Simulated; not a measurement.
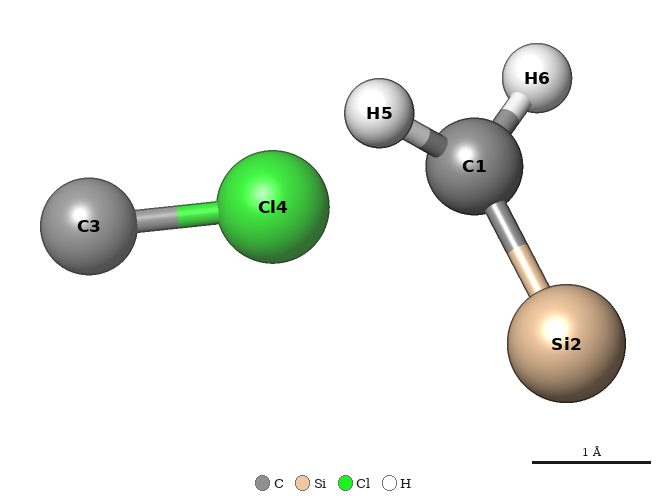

The atoms are numbered. Charge +1, singlet. The geometry was computed by an optimisation with PBE-D4/def2-SVP. No frequency run is at hand to confirm it as a minimum.

Which atoms are bonded, and how long are the bonds?

| bond | length (Å) |
| --- | --- |
| C1–Si2 | 1.776 |
| C1–H5 | 1.112 |
| C1–H6 | 1.112 |
| C3–Cl4 | 1.585 |

Timing: the calculation behind this (6 atoms in its input) took 23 s on 2 threads of Arm Neoverse V2. The host was shared with other jobs. The program was a development build.
